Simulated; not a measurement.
## Run report: La8N, geometry relaxation (part 1 of 3)

System: La8N (slab, 9 atoms in the cell).
Method: DFT, PBEsol, plane waves, PAW.

The run did not end well. The input holds or restrains some coordinates. Forces given for the steps count only the free coordinates.

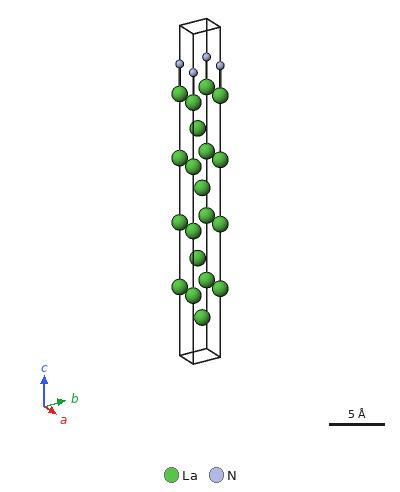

The starting structure (ball-and-stick view of the cell of the calculation, with the vacuum cut short, seen slightly off an axis). An atom can appear more than once, as a periodic image.

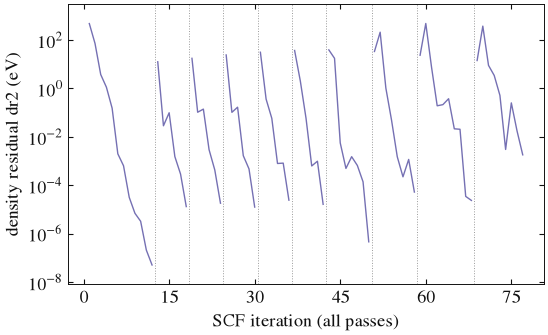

Convergence of the self-consistent field: density residual dr2 against the SCF iteration. Dotted lines part the SCF passes that the log prints in full.

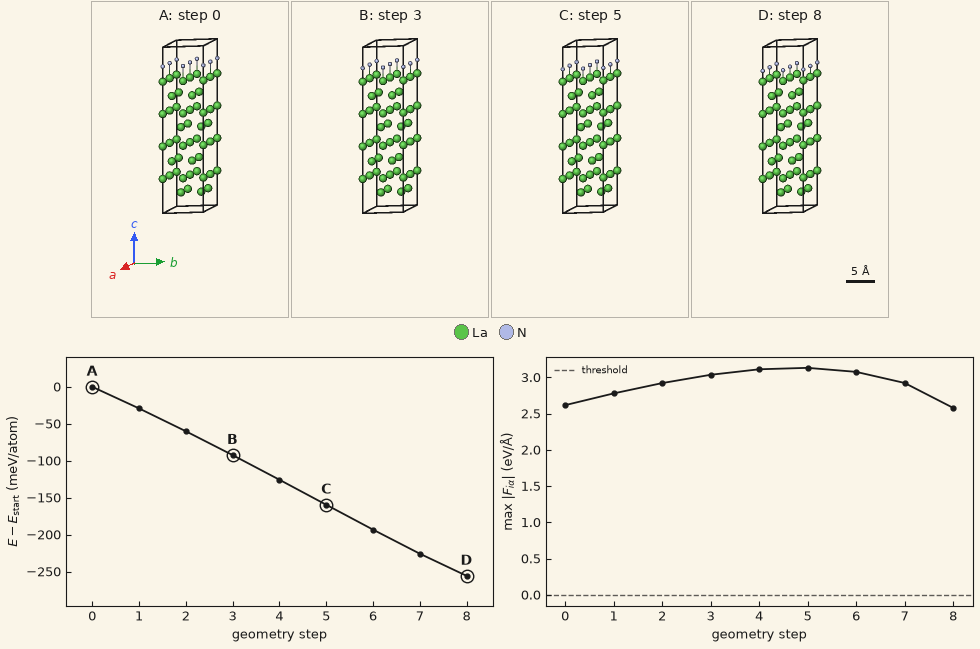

Frames of the restrained relaxation (ball-and-stick view of the 2 × 2 repeat of the cell, with the vacuum cut short, seen slightly off an axis) above the curves, on which the letters mark them (the first geometry is step 0 here and step 1 in the log).

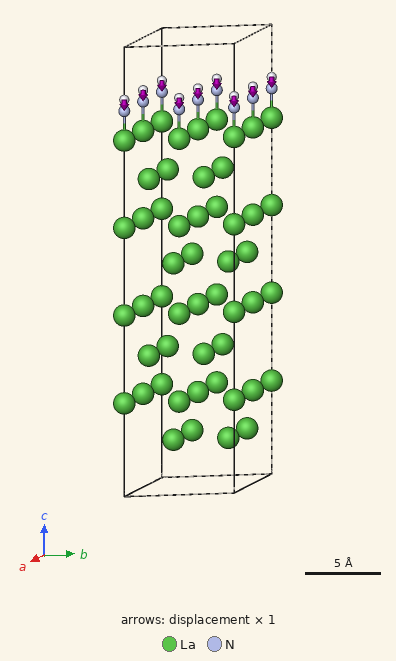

Start (faint) and end (solid) with the displacements as pink arrows, at true length (ball-and-stick view of the 2 × 2 repeat of the cell, with the vacuum cut short, seen slightly off an axis). The run was cut off at its time limit before the relaxation converged, so the last structure is only a point on the way. The largest move is that of N9, 0.78 Å. La stays in place. The lattice vectors keep their values. Distances before and after: La8–N9 2.800 → 2.020 Å. After 8 geometry steps the energy has fallen by 256 meV per atom. The largest force component goes from 2.6 to 2.6 eV/Å. (Atoms are counted from 1 in the order of the input.)

The input and output of the run follow.

Input file
```yaml
crystal:
  lattice:
    - [3.7687883828, 0.0, 0.0]
    - [-1.8843941914, 3.263866481, 0.0]
    - [0.0, 0.0, 40.1347900843]
  atoms:
    - { symbol: La, position: [0.3333333333, 0.6666666667, 0.2117863325] }
    - { symbol: La, position: [0.0, 0.0, 0.2870142263] }
    - { symbol: La, position: [0.6666666667, 0.3333333333, 0.3622421202] }
    - { symbol: La, position: [0.0, 0.0, 0.437470014] }
    - { symbol: La, position: [0.3333333333, 0.6666666667, 0.513808407] }
    - { symbol: La, position: [0.0, 0.0, 0.587415239] }
    - { symbol: La, position: [0.6666666667, 0.3333333333, 0.6646398827] }
    - { symbol: La, position: [0.0, 0.0, 0.7369956363] }
    - { symbol: "N", position: [0.0, 0.0, 0.8067605459] }
  symmetry: { detect: false }
basis:
  ecutwfc: 420
kpoints:
  mp_grid: { grid: [9, 9, 1] }
hamiltonian:
  xc: pbesol
scf:
  occupations: { method: gaussian, width: 0.1 }
output:
  forces: true
  eigenvalues: true
relax:
  adjacent_minimum: "off"
  f_tol: 0.001
  max_steps: 25
  constraints: [{ sites: [0, 1, 2, 3, 4, 5, 6, 7] }, { site: 8, fix: xy }]
  max_displacement: 0.1
efield:
  axis: 3
  dipole_correction: true
  ramp_width: 0.04
```

Launched with:
```bash
dft run input.yaml --threads 4 --pin off --max-ram 10240MiB --backend cpu --events-out ev --progress --plain --runs-dir out
```

Output
```
Engine: dft, aarch64-unknown-linux-gnu
Pseudopotentials: kind: paw
Pseudopotential: La, paw, valence charge 11, recommended cutoff 420 eV (normal), La.paw
Pseudopotential: N, paw, valence charge 5, recommended cutoff 420 eV (normal), N.paw
Functional definition: PBEsol
  exchange = pbesol_x
  correlation = pbesol_c
Crystal: 9 atoms, lattice volume = 493.691 Å³
Basis set: ecut = 420 eV, 9699 PW (Γ), exchange–correlation on 54×54×540 points (8 copies of the dense FFT grid, shifted against one another)
Bands: 56, of which v1, the nominal top of the filled ones, is band 47 counted from 1 (46 counted from 0)
Symmetry: 1 space group operations
k-points: 41 of 81 (time reversal used)
Non-local potential: La, projectors of the file, l = 0: 3, l = 1: 2, l = 2: 2, l = 3: 3
Non-local potential: N, projectors of the file, l = 0: 2, l = 1: 2, l = 2: 1
PAW form: soft (Blöchl's): semilocal exchange-correlation on the pseudo side does not see the compensation charge
PAW frozen core: La, regenerated for the run's functional, and the local potential with it (the file was generated under x = pbe(κ = 0.804, μ = 0.2195149727645171), c = pbe(β = 0.06672455060314922))
PAW frozen core: N, regenerated for the run's functional, and the local potential with it (the file was generated under x = pbe(κ = 0.804, μ = 0.2195149727645171), c = pbe(β = 0.06672455060314922))
PAW one-centre angular grid: La, 590 points (default); XC on 64 Gauss nodes
PAW one-centre angular grid: N, 110 points (default); XC on 64 Gauss nodes
Initial density: superposition of atomic densities (neutral atoms: chi_scale 0, normalization atom), corrected by the library's trained network
Initial wavefunctions: pseudopotential atomic-orbital guess
Functional: x = pbesol(κ = 0.804, μ = 0.12345679012345678), c = pbesol(β = 0.046)
SCF iter   1: F=—  HF=-49663.766089 eV  |F-HF|=—  |Δ(HF+E_count)|=         —  Δρ=6.01e-2  dr2=4.77e2  ethr=1.77e-3  p=-0.400 e·Å  D=-1.47e-1 V/Å  ΔV_dip=5.89 eV  dr2_dipole=6.13e2  V_vac-E_F(+/−)=8.52/2.63 eV  ⟨swp⟩=8.3  Hψ=12908  notcnv=0
efield: sawtooth ramp at fractional position 0.9893 (placed from the atoms, in the widest stretch of the axis that holds none; the zero of the levels goes with the place), width 0.0400; the density the first Hamiltonian is built on has a dipole p = -0.400 e·Å; the dipole correction subtracts the counter field D = -1.47e-1 V/Å, which shifts the + side's vacuum level by +5.89 eV against the − side's; the planar-averaged density in the ramp window peaks in size at 7.5e-5 e/Å³
preconditioner: auto → LDOS  [metal: Δε(μ)=0.015 eV  Ē_g=11.437 eV  σ=0.100 eV  W_gap=0.09  n_scr=80 (ndim 8)  ℏωp=14.7 eV  f_vac=0.320  D(μ)=17.93/eV (n_scr^D=158)  β→1.0]
SCF iter   2: F=—  HF=-49662.156286 eV  |F-HF|=—  |Δ(HF+E_count)|=    1.61e0  Δρ=3.48e-2  dr2=7.19e1  ethr=1.77e-3  p=-0.275 e·Å  D=-1.01e-1 V/Å  ΔV_dip=4.05 eV  dr2_dipole=7.92e1  V_vac-E_F(+/−)=7.68/3.63 eV  ⟨swp⟩=6.0  Hψ=4761  notcnv=0  defer=61
SCF iter   3: F=—  HF=-49661.938704 eV  |F-HF|=—  |Δ(HF+E_count)|=   2.18e-1  Δρ=9.70e-3  dr2=3.75e0  ethr=1.77e-3  p=-0.295 e·Å  D=-1.08e-1 V/Å  ΔV_dip=4.34 eV  dr2_dipole=4.57e0  V_vac-E_F(+/−)=7.74/3.40 eV  ⟨swp⟩=4.2  Hψ=3536  notcnv=0  defer=48
SCF iter   4: F=—  HF=-49661.927477 eV  |F-HF|=—  |Δ(HF+E_count)|=   1.12e-2  Δρ=3.97e-3  dr2=1.12e0  ethr=1.77e-3  p=-0.315 e·Å  D=-1.15e-1 V/Å  ΔV_dip=4.63 eV  dr2_dipole=1.03e0  V_vac-E_F(+/−)=7.87/3.24 eV  ⟨swp⟩=3.1  Hψ=2768  notcnv=0  defer=40
SCF iter   5: F=—  HF=-49661.928953 eV  |F-HF|=—  |Δ(HF+E_count)|=   1.48e-3  Δρ=1.69e-3  dr2=1.53e-1  ethr=1.20e-3  p=-0.318 e·Å  D=-1.17e-1 V/Å  ΔV_dip=4.68 eV  dr2_dipole=1.33e-1  V_vac-E_F(+/−)=7.89/3.21 eV  ⟨swp⟩=1.6  Hψ=2327  notcnv=0  defer=39
SCF iter   6: F=—  HF=-49661.929204 eV  |F-HF|=—  |Δ(HF+E_count)|=   2.50e-4  Δρ=2.15e-4  dr2=1.99e-3  ethr=1.64e-4  p=-0.322 e·Å  D=-1.18e-1 V/Å  ΔV_dip=4.74 eV  dr2_dipole=4.46e-4  V_vac-E_F(+/−)=7.91/3.17 eV  ⟨swp⟩=1.2  Hψ=2289  notcnv=0  defer=36
SCF iter   7: F=—  HF=-49661.929538 eV  |F-HF|=—  |Δ(HF+E_count)|=   3.34e-4  Δρ=1.37e-4  dr2=6.41e-4  ethr=2.14e-6  p=-0.324 e·Å  D=-1.19e-1 V/Å  ΔV_dip=4.77 eV  dr2_dipole=2.26e-4  V_vac-E_F(+/−)=7.92/3.15 eV  ⟨swp⟩=3.0  Hψ=3117  notcnv=0  defer=36
SCF iter   8: F=—  HF=-49661.929525 eV  |F-HF|=—  |Δ(HF+E_count)|=   1.28e-5  Δρ=3.67e-5  dr2=3.18e-5  ethr=6.89e-7  p=-0.325 e·Å  D=-1.19e-1 V/Å  ΔV_dip=4.78 eV  dr2_dipole=8.96e-6  V_vac-E_F(+/−)=7.93/3.15 eV  ⟨swp⟩=2.1  Hψ=2748  notcnv=0  defer=36
SCF iter   9: F=—  HF=-49661.929618 eV  |F-HF|=—  |Δ(HF+E_count)|=   9.27e-5  Δρ=1.57e-5  dr2=6.99e-6  ethr=3.42e-8  p=-0.326 e·Å  D=-1.19e-1 V/Å  ΔV_dip=4.79 eV  dr2_dipole=2.39e-6  V_vac-E_F(+/−)=7.93/3.14 eV  ⟨swp⟩=3.2  Hψ=4188  notcnv=0  defer=36
SCF iter  10: F=—  HF=-49661.929618 eV  |F-HF|=—  |Δ(HF+E_count)|=   2.56e-7  Δρ=8.24e-6  dr2=3.27e-6  ethr=7.52e-9  p=-0.326 e·Å  D=-1.19e-1 V/Å  ΔV_dip=4.79 eV  dr2_dipole=1.05e-8  V_vac-E_F(+/−)=7.93/3.14 eV  ⟨swp⟩=2.1  Hψ=2670  notcnv=0  defer=32
SCF iter  11: F=—  HF=-49661.929618 eV  |F-HF|=—  |Δ(HF+E_count)|=   3.64e-9  Δρ=3.13e-6  dr2=2.11e-7  ethr=3.51e-9  p=-0.326 e·Å  D=-1.19e-1 V/Å  ΔV_dip=4.80 eV  dr2_dipole=1.56e-9  V_vac-E_F(+/−)=7.93/3.13 eV  ⟨swp⟩=2.0  Hψ=2748  notcnv=0  defer=32
SCF iter  12: F=-49661.929618 eV  HF=-49661.929618 eV  |F-HF|=3.57e-8  |Δ(HF+E_count)|=   4.69e-8  Δρ=1.88e-6  dr2=5.12e-8  ethr=1.08e-10  p=-0.326 e·Å  D=-1.20e-1 V/Å  ΔV_dip=4.80 eV  dr2_dipole=3.84e-9  V_vac-E_F(+/−)=7.93/3.13 eV  ⟨swp⟩=27.9  Hψ=15518  notcnv=0
SCF 1 converged in 12 iterations: F = -49661.929618 eV  dr2 = 5.12e-8
  greatest PAW one-centre occupation: 0.975 electrons in one spin orbital (limit 2), on the La atom at site 6 (counted from 0), in its partial waves of l = 0
relax step   1: F+E_penalty+E_count = -49661.92961792 eV  Δ(F+E_penalty+E_count) = +0.000e0 eV  max|allowed force component| = 2.616e0 eV/Å  Δτ_max = 0.0000 Å  (12 SCF iters, dr2 threshold 1.00e-7 eV, accepted)
Initial density: handed on by an earlier stage of this run
Initial wavefunctions: those handed on with the density
SCF iter   1: F=—  HF=-49662.242337 eV  |F-HF|=—  |Δ(HF+E_count)|=         —  Δρ=1.34e-2  dr2=1.26e1  ethr=3.10e-3  p=-0.326 e·Å  D=-1.20e-1 V/Å  ΔV_dip=4.80 eV  dr2_dipole=1.21e1  V_vac-E_F(+/−)=7.97/3.18 eV  ⟨swp⟩=1.6  Hψ=3050  notcnv=0
efield: sawtooth ramp at fractional position 0.9893 (handed on by an earlier solve), width 0.0400; the density the first Hamiltonian is built on has a dipole p = -0.326 e·Å; the dipole correction subtracts the counter field D = -1.20e-1 V/Å, which shifts the + side's vacuum level by +4.80 eV against the − side's; the planar-averaged density in the ramp window peaks in size at 2.9e-6 e/Å³
preconditioner: auto → LDOS  [metal: Δε(μ)=0.027 eV  Ē_g=11.379 eV  σ=0.100 eV  W_gap=0.15  n_scr=80 (ndim 8)  ℏωp=14.7 eV  f_vac=0.322  D(μ)=18.35/eV (n_scr^D=170)  β→1.0]
SCF iter   2: F=—  HF=-49662.178242 eV  |F-HF|=—  |Δ(HF+E_count)|=   6.41e-2  Δρ=2.63e-3  dr2=2.87e-2  ethr=3.10e-3  p=-0.333 e·Å  D=-1.22e-1 V/Å  ΔV_dip=4.89 eV  dr2_dipole=2.22e-3  V_vac-E_F(+/−)=8.03/3.13 eV  ⟨swp⟩=1.4  Hψ=2698  notcnv=0  defer=4
SCF iter   3: F=—  HF=-49662.194547 eV  |F-HF|=—  |Δ(HF+E_count)|=   1.63e-2  Δρ=2.23e-3  dr2=9.90e-2  ethr=3.08e-5  p=-0.329 e·Å  D=-1.21e-1 V/Å  ΔV_dip=4.84 eV  dr2_dipole=6.94e-2  V_vac-E_F(+/−)=7.97/3.14 eV  ⟨swp⟩=3.0  Hψ=4119  notcnv=0  defer=25
SCF iter   4: F=—  HF=-49662.192545 eV  |F-HF|=—  |Δ(HF+E_count)|=   2.00e-3  Δρ=2.44e-4  dr2=1.53e-3  ethr=3.08e-5  p=-0.329 e·Å  D=-1.21e-1 V/Å  ΔV_dip=4.84 eV  dr2_dipole=1.13e-3  V_vac-E_F(+/−)=7.98/3.13 eV  ⟨swp⟩=2.0  Hψ=2727  notcnv=0  defer=22
SCF iter   5: F=—  HF=-49662.192693 eV  |F-HF|=—  |Δ(HF+E_count)|=   1.49e-4  Δρ=8.39e-5  dr2=2.90e-4  ethr=1.65e-6  p=-0.329 e·Å  D=-1.20e-1 V/Å  ΔV_dip=4.83 eV  dr2_dipole=2.39e-4  V_vac-E_F(+/−)=7.97/3.13 eV  ⟨swp⟩=2.2  Hψ=2554  notcnv=0  defer=22
SCF iter   6: F=-49662.192685 eV  HF=-49662.192707 eV  |F-HF|=2.21e-5  |Δ(HF+E_count)|=   1.32e-5  Δρ=1.91e-5  dr2=1.32e-5  ethr=1.08e-7  p=-0.328 e·Å  D=-1.20e-1 V/Å  ΔV_dip=4.83 eV  dr2_dipole=1.21e-5  V_vac-E_F(+/−)=7.96/3.13 eV  ⟨swp⟩=19.3  Hψ=12906  notcnv=0
SCF 2 converged in 6 iterations: F = -49662.192685 eV  dr2 = 1.32e-5
relax step   2: F+E_penalty+E_count = -49662.19268457 eV  Δ(F+E_penalty+E_count) = -2.631e-1 eV  max|allowed force component| = 2.778e0 eV/Å  Δτ_max = 0.0975 Å  (6 SCF iters, dr2 threshold 1.00e-4 eV, accepted)
```

The run behind this (9 atoms in its input) was stopped at its time limit after 6.8 min of wall time on 4 threads of Arm Neoverse V2, with a peak memory of 1.4 GiB. The host was shared with other jobs. The program was a development build.
